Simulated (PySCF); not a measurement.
Geometry relaxation of BHO2

BHO2, SMILES O=BO, computed with RKS PBE0-D4/def2-TZVP, density fitting (PySCF 2.14.0).

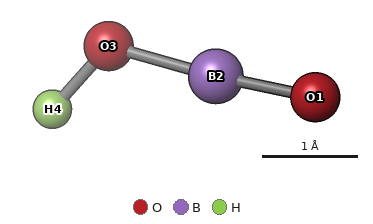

Fig. 1: The structure as given in the input (ball-and-stick view, seen at a tilt; atoms are numbered from 1 in the order of the input).

The input
```python
import json, numpy as np
from pyscf import gto, scf, dft, mp, cc
EV, BOHR = 27.211386245988, 0.529177210903
mol = gto.M(atom="""
O -1.547640 0.519420 0.446770
B -0.433620 0.136340 0.237340
O 0.790000 -0.290750 0.088210
H 1.191260 -0.365010 -0.772320
""", basis="def2-tzvp", charge=0, spin=0, max_memory=4335, verbose=0)
def mean_field(mol, dm=None):
    mf = dft.RKS(mol, xc="pbe0").density_fit()
    mf.conv_tol = 1e-9; mf.grids.level = 4
    mf.kernel(dm0=dm)
    if not mf.converged: mf = mf.newton().run(mf.mo_coeff, mf.mo_occ)
    assert mf.converged
    return mf
def d4(mol):
    from pyscf.dispersion.dftd4 import DFTD4Dispersion
    real = gto.M(atom=[(mol.atom_pure_symbol(i), mol.atom_coord(i)) for i in range(4)], unit='B', charge=mol.charge, spin=None, basis='def2-svp', verbose=0)
    r = DFTD4Dispersion(real, xc="pbe0", atm=True).get_dispersion(grad=True); return r["energy"], r["gradient"]
def energy_and_gradient(mol, dm=None):
    mf = mean_field(mol, dm); e, g = d4(mol)
    return mf, (mf.e_tot + e) * EV, (mf.nuc_grad_method().kernel()[:4] + g) * EV / BOHR
out = {}
# rational-function steps on a BFGS-updated Hessian; the first Hessian (eV/A^2) comes from GFN2-xTB
H = np.load("h0.npy"); x = mol.atom_coords(unit="A").ravel(); dm = old = None; trust = 0.2; steps = []
for it in range(90):
    mol.set_geom_(x.reshape(-1, 3), unit="A"); mf, e, g = energy_and_gradient(mol, dm); g = g.ravel(); dm = mf.make_rdm1()
    print(f"relax step {it + 1}: E = {e:.6f} eV, largest force component {abs(g).max():.4f} eV/A", flush=True); steps.append([e, x.reshape(-1, 3).tolist(), (-g).reshape(-1, 3).tolist()])
    if abs(g).max() < 0.008: out['converged'] = True; break
    if old is not None:
        s, z = x - old[0], g - old[1]
        if s @ z > 1e-8: H = H + np.outer(z, z) / (s @ z) - np.outer(H @ s, H @ s) / (s @ H @ s)
        trust = max(0.03, trust / 2) if e > old[2] + 1e-4 else min(0.35, trust * 1.3)
    w, V = np.linalg.eigh(H); w = np.maximum(abs(w), 0.08); f = V.T @ g; M = np.diag(np.append(w, 0.0)); M[-1, :-1] = M[:-1, -1] = f
    dx = V @ (-f / (w - np.linalg.eigvalsh(M)[0])); big = np.linalg.norm(dx.reshape(-1, 3), axis=1).max(); dx *= min(1, trust / big)
    old = (x, g, e); x = x + dx
out.update(energy=e, forces=steps[-1][2], positions=steps[-1][1], steps=steps)
out['s2'] = mf.spin_square()[0]; out['nelec'] = mol.nelec
print(f"Total energy {out['energy']:.6f} eV, <S^2> {out['s2']:.4f}")
json.dump(out, open("out.json", "w"), default=float)
```

Machine: 2 threads of Arm Neoverse V1, 23 GiB of memory available, shared host.

Launch command:
```bash
OMP_NUM_THREADS=2 python run.py
```

Output
```
relax step 1: E = -4785.503740 eV, largest force component 1.2555 eV/A
relax step 2: E = -4785.524803 eV, largest force component 0.2002 eV/A
relax step 3: E = -4785.525507 eV, largest force component 0.1433 eV/A
relax step 4: E = -4785.525803 eV, largest force component 0.0606 eV/A
relax step 5: E = -4785.525879 eV, largest force component 0.0192 eV/A
relax step 6: E = -4785.525888 eV, largest force component 0.0024 eV/A
```

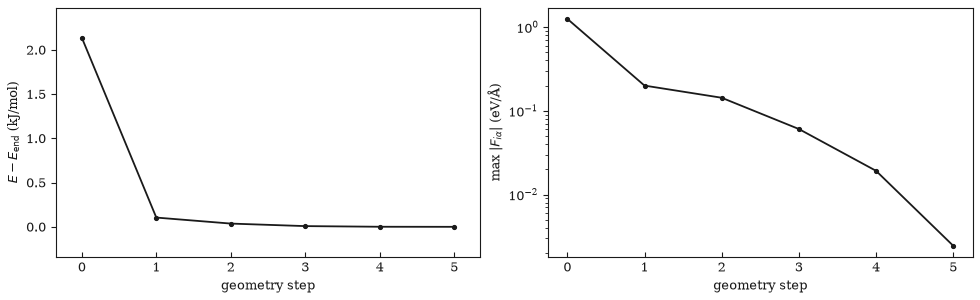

Fig. 2: Progress of the relaxation, step by step (the first geometry is step 0 here and step 1 in the log).

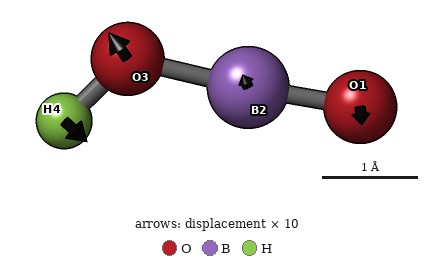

Fig. 3: The starting structure with the displacements as black arrows, magnified 10 times (ball-and-stick view, seen at a tilt). The two geometries are laid on each other by the best rigid fit. The atom that moves furthest after the best rigid fit is O3 (0.035 Å). By element the largest moves are O 0.035 Å, H 0.034 Å, B 0.015 Å. Distances before and after: B2–O3 1.305 → 1.322 Å, O1–B2 1.197 → 1.210 Å, O3–H4 0.952 → 0.960 Å. Among the angles that change: B2–O3–H4 121.6° → 117.0°. After 5 geometry steps the energy has fallen by 2.14 kJ/mol. The largest force component goes from 1.3 to 0.0024 eV/Å. (Atoms are counted from 1 in the order of the input.)

```
Total energy -4785.525888 eV, <S^2> 0.0000
```

Trajectory as extended XYZ (Å, eV, eV/Å), 6 frames, from step=1 to step=6
```
4
Properties=species:S:1:pos:R:3:forces:R:3 step=1 energy=-4785.50374
O    -1.5476    0.5194    0.4468   -1.2555   0.4339   0.2062
B    -0.4336    0.1363    0.2373    0.5371  -0.1770  -0.1853
O     0.7900   -0.2908    0.0882    0.7054  -0.2772   0.2924
H     1.1913   -0.3650   -0.7723    0.0129   0.0207  -0.3134
4
Properties=species:S:1:pos:R:3:forces:R:3 step=2 energy=-4785.52480
O    -1.5532    0.5252    0.4202   -0.0272   0.0081   0.0233
B    -0.4212    0.1317    0.2536    0.1171  -0.0402  -0.0246
O     0.8222   -0.3041    0.1152   -0.0531   0.0354  -0.1990
H     1.1523   -0.3497   -0.7899   -0.0367  -0.0030   0.2002
4
Properties=species:S:1:pos:R:3:forces:R:3 step=3 energy=-4785.52551
O    -1.5669    0.5343    0.3818    0.1177  -0.0407  -0.0211
B    -0.4313    0.1381    0.2329   -0.0402   0.0139   0.0099
O     0.8127   -0.3008    0.1313   -0.1191   0.0315   0.1433
H     1.1864   -0.3647   -0.7477    0.0418  -0.0045  -0.1321
4
Properties=species:S:1:pos:R:3:forces:R:3 step=4 energy=-4785.52580
O    -1.5579    0.5276    0.4149   -0.0606   0.0212   0.0023
B    -0.4261    0.1365    0.2424    0.0198  -0.0063   0.0011
O     0.8151   -0.2967    0.1151    0.0469  -0.0172   0.0058
H     1.1710   -0.3584   -0.7741   -0.0059   0.0028  -0.0094
4
Properties=species:S:1:pos:R:3:forces:R:3 step=5 energy=-4785.52588
O    -1.5590    0.5288    0.4065   -0.0003  -0.0004   0.0026
B    -0.4251    0.1378    0.2430   -0.0056   0.0031  -0.0021
O     0.8180   -0.2943    0.1197    0.0103  -0.0025  -0.0192
H     1.1694   -0.3590   -0.7717   -0.0042   0.0002   0.0187
4
Properties=species:S:1:pos:R:3:forces:R:3 step=6 energy=-4785.52589
O    -1.5593    0.5301    0.4051    0.0007   0.0002  -0.0003
B    -0.4256    0.1387    0.2416    0.0009  -0.0009   0.0005
O     0.8174   -0.2945    0.1199   -0.0024   0.0012   0.0018
H     1.1718   -0.3574   -0.7700    0.0010  -0.0002  -0.0020
```

Results in brief

| quantity | value |
| --- | --- |
| outcome | converged |
| total energy | −4785.5259 eV |
| largest force (length of the vector) at the end | 0.003 eV/Å |
| wall time | 24 s (CPU time 45 s) |
| peak memory | 0.97 GiB |
